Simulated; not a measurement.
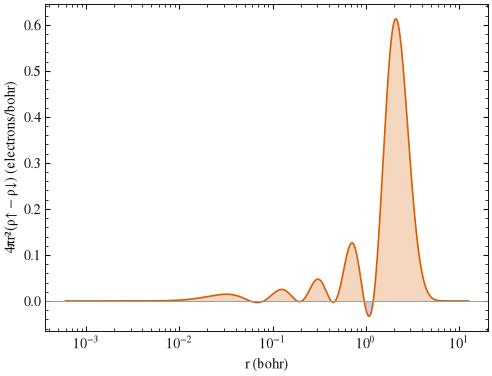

System: Po³⁺ (Z = 84, 81 electrons), configuration [Xe] 4f14 5d10 6s2 6p1 (high spin). Level of theory: scalar-relativistic Kohn-Sham, PBE, spin-polarised, spherical densities, finite nucleus. Computed with the in-house radial solver.

The plot shows the radial spin density.

### Describe it and give its main numbers.

The curve integrates to 1 unpaired electron, held by 6p (+1). Its largest value, 0.613 electrons/bohr, lies near r = 2.1 bohr. Regions of the opposite sign hold 0.0055 electrons in all, from the polarisation of filled shells.

The run behind this needed 0.55 s of wall time on one thread (processor not recorded).
